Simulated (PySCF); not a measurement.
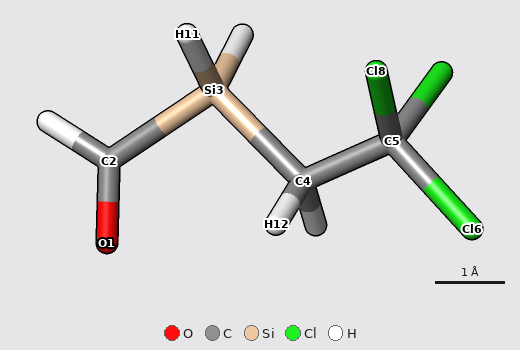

**Figure 1.** The input geometry (stick view, seen at a tilt; atoms are numbered from 1 in the order of the input). Bond lengths as drawn: C–C 1.50 Å, C–Cl 1.78 to 1.79 Å, C–H 1.09 to 1.11 Å, C–O 1.20 Å, C–Si 1.91 to 1.93 Å and H–Si 1.46 Å.

## NMR shielding calculation of C₃H₅Cl₃OSi

The run: NMR shielding calculation of C₃H₅Cl₃OSi. Method and program: GIAO KT2/pcSseg-1 NMR shielding, non-relativistic, IEF-PCM dimethylsulfoxide (PySCF 2.14.0).

The geometry comes from this level: GFN2-xTB. Figures and captions count atoms from 1; the log counts them from 0 in places.

## Input file
```
{"job": {"xc": "KT2", "basis": "pcSseg-1", "solvent": "dimethylsulfoxide", "kind": "nmr", "pop": false}, "charge": 0, "multiplicity": 1}
O     -2.654432    -0.235212    -1.214407
C     -2.456433     0.337491    -0.175185
Si    -0.720311     0.516668     0.638772
C      0.449019    -0.388212    -0.570717
C      1.884169    -0.375195    -0.135208
Cl     2.930279    -1.238601    -1.303820
Cl     2.488784     1.289858     0.006728
Cl     2.074044    -1.161783     1.446875
H     -3.311138     0.797443     0.363405
H     -0.425048     1.944233     0.739975
H     -0.778365    -0.128526     1.948637
H      0.131473    -1.426825    -0.684387
H      0.383571     0.069146    -1.560144
```

The first line tells a small driver script what to run in PySCF; the rest is the geometry in Å.

Run on 1 CPU thread, shared host.

Launched with:
```bash
OMP_NUM_THREADS=1 python <driver script> task.json out
```

## Output
```
coarse grid: 13944 points
cycle   1  E = -1878.1460781873  dE =  9.380e-01  |g| = 9.662e-01  |ddm| = 3.491e+00
cycle   2  E = -1875.5434421806  dE =  2.603e+00  |g| = 2.804e+00  |ddm| = 7.351e+00
cycle   3  E = -1878.2629339947  dE = -2.719e+00  |g| = 5.224e-01  |ddm| = 7.217e+00
cycle   4  E = -1878.3263953423  dE = -6.346e-02  |g| = 1.617e-01  |ddm| = 6.249e-01
cycle   5  E = -1878.3304366427  dE = -4.041e-03  |g| = 9.408e-02  |ddm| = 1.906e-01
cycle   6  E = -1878.3324811993  dE = -2.045e-03  |g| = 2.227e-02  |ddm| = 1.133e-01
cycle   7  E = -1878.3325910954  dE = -1.099e-04  |g| = 7.875e-03  |ddm| = 2.745e-02
cycle   8  E = -1878.3326038659  dE = -1.277e-05  |g| = 3.894e-03  |ddm| = 1.015e-02
cycle   9  E = -1878.3326068682  dE = -3.002e-06  |g| = 1.102e-03  |ddm| = 3.742e-03
final grid: 118856 points
cycle  10  E = -1878.4203446919  dE = -1.658e-04  |g| = 3.511e-02  |ddm| = 5.400e-02
cycle  11  E = -1878.4198374886  dE =  5.072e-04  |g| = 5.452e-02  |ddm| = 7.449e-02
cycle  12  E = -1878.4204888636  dE = -6.514e-04  |g| = 1.365e-02  |ddm| = 5.995e-02
cycle  13  E = -1878.4205336051  dE = -4.474e-05  |g| = 2.448e-03  |ddm| = 1.467e-02
cycle  14  E = -1878.4205351544  dE = -1.549e-06  |g| = 7.274e-04  |ddm| = 2.798e-03
cycle  15  E = -1878.4205352560  dE = -1.017e-07  |g| = 2.422e-04  |ddm| = 6.028e-04
cycle  16  E = -1878.4205352677  dE = -1.162e-08  |g| = 3.134e-05  |ddm| = 2.220e-04
cycle  17  E = -1878.4205352679  dE = -1.910e-10  |g| = 1.032e-05  |ddm| = 3.318e-05
```

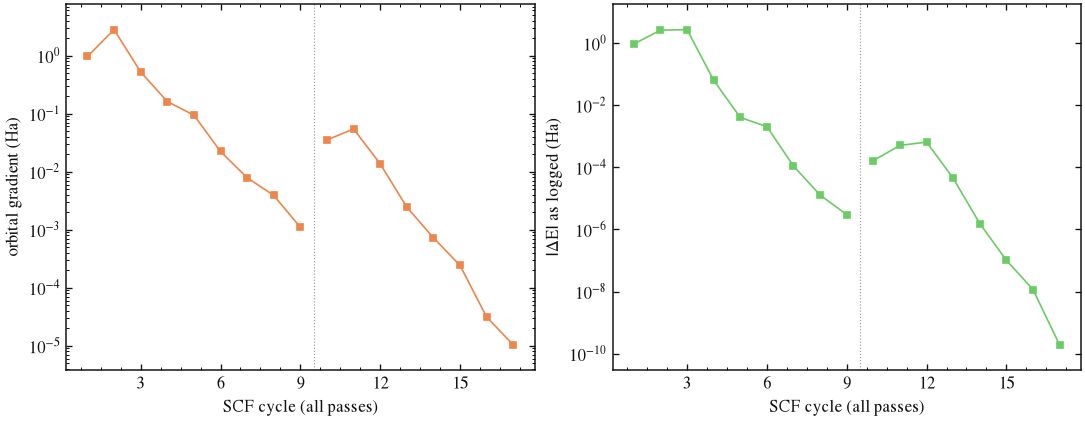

**Figure 2.** Convergence of the self-consistent field: orbital gradient and size of the energy change against the SCF cycle. The dotted line marks the change from a coarse to the final integration grid. The first 9 cycles use a coarse grid, the final grid takes over at cycle 10, and the field converges after 17 cycles in all.

```
converged SCF energy = -1878.4205352679

GIAO shielding tensors (ppm)
atom      isotropic    diamagn.    paramagn.     s11        s22        s33       span
  0 O     -465.380     402.481    -867.861  -1340.762   -452.120    396.742   1737.504
  1 C      -45.325     251.575    -296.900   -159.367    -66.701     90.094    249.460
  2 Si     413.952     881.976    -468.024    385.911    386.736    469.211     83.300
  3 C      135.529     252.422    -116.894    110.078    121.878    174.629     64.551
  4 C       58.516     243.555    -185.039     53.662     56.625     65.263     11.601
  5 Cl     382.199    1146.401    -764.202     45.542    175.404    925.650    880.108
  6 Cl     418.342    1147.338    -728.996     78.797    278.211    898.018    819.221
  7 Cl     418.209    1147.356    -729.147     78.760    278.330    897.538    818.778
  8 H       19.680      25.374      -5.694     14.764     19.521     24.754      9.990
  9 H       26.707      27.811      -1.104     23.086     26.443     30.592      7.505
 10 H       26.709      27.817      -1.109     23.088     26.438     30.599      7.511
 11 H       28.455      29.695      -1.240     24.477     28.120     32.769      8.292
 12 H       28.458      29.684      -1.226     24.477     28.114     32.785      8.308
```

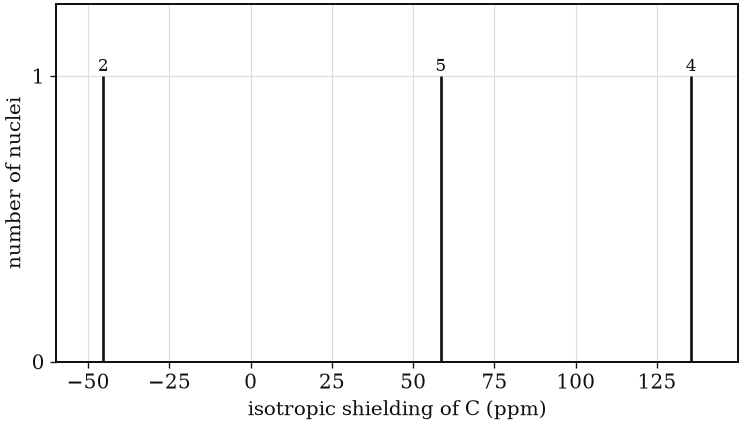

**Figure 3.** Isotropic shieldings of the carbon nuclei in this fixed geometry, labelled by atom number; shielding grows to the right, so chemical shift grows to the left. The least shielded is C2 (−45.3 ppm), the most shielded C4 (135.5 ppm).

## Results in brief

| quantity | value |
| --- | --- |
| outcome | converged |
| total energy | −1878.420535 hartree |
| HOMO | −5.74 eV |
| LUMO | −2.51 eV |
| dipole moment | 2.58 D |
| isotropic shielding, O | −465.4 ppm |
| isotropic shielding, C | −45.3 to 135.5 ppm |
| isotropic shielding, Si | 414.0 ppm |
| isotropic shielding, Cl | 382.2 to 418.3 ppm |
| isotropic shielding, H | 19.7 to 28.5 ppm |
| wall time | 15 s |
| peak memory | 0.8 GiB |

Hardware used: one thread of Intel Xeon 6975P-C. The machine was shared with other jobs.
